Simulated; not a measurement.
# GaH5Si: the cost of one run

Program: an electronic-structure code. Level of theory: RKS CAM-B3LYP-D4/def2-SVP. These are calculated values, not measurements.

**1. The structure to begin with**

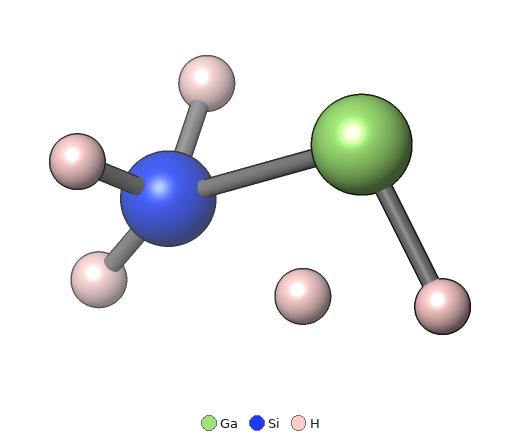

The starting structure, seen from a free direction (gallium green, silicon blue, hydrogen pink).

Structure file:

```xyz
7

Ga   -0.9815   -0.6044    1.5373
Si    0.7017    0.4185   -0.3511
H    -0.8743   -0.5724   -0.4834
H    -2.3130   -1.3679    0.4052
H     1.7979   -0.2544    0.3822
H     0.4894    1.7580    0.2379
H     1.1797    0.6227   -1.7281
```

**2. Pulling towards end A**

Springs on the bonds that form and break draw the guess towards this end; the thresholds are loose.

input.yaml reads:

```yaml
crystal:
  periodic: [false, false, false]
  atoms:
    - { symbol: Ga, position_ang: [-0.9815, -0.6044, 1.5373] }
    - { symbol: Si, position_ang: [0.7017, 0.4185, -0.3511] }
    - { symbol: H, position_ang: [-0.8743, -0.5724, -0.4834] }
    - { symbol: H, position_ang: [-2.313, -1.3679, 0.4052] }
    - { symbol: H, position_ang: [1.7979, -0.2544, 0.3822] }
    - { symbol: H, position_ang: [0.4894, 1.758, 0.2379] }
    - { symbol: H, position_ang: [1.1797, 0.6227, -1.7281] }
basis:
  gaussian: { orbitals: def2-SVP }
hamiltonian:
  xc: cam_b3lyp
  dispersion: d4
relax:
  f_tol: 0.15
  max_steps: 25
  restrain:
    - { distance: [2, 1], at: 2.72, k: 30.0 }
    - { distance: [0, 1], at: 2.33, k: 30.0 }
    - { distance: [0, 2], at: 1.53, k: 30.0 }
output:
  orbitals: {}
```

On the command line:

```
> dft run input.yaml --threads 2 --pin off --max-ram 3072MiB --backend cpu --events-out ev --progress --plain --runs-dir out
```

**Question.** How long does this run take on 2 threads of Arm Neoverse V1, shared host, and how much memory does it need?

About 17 s, with a peak of 0.17 GiB.
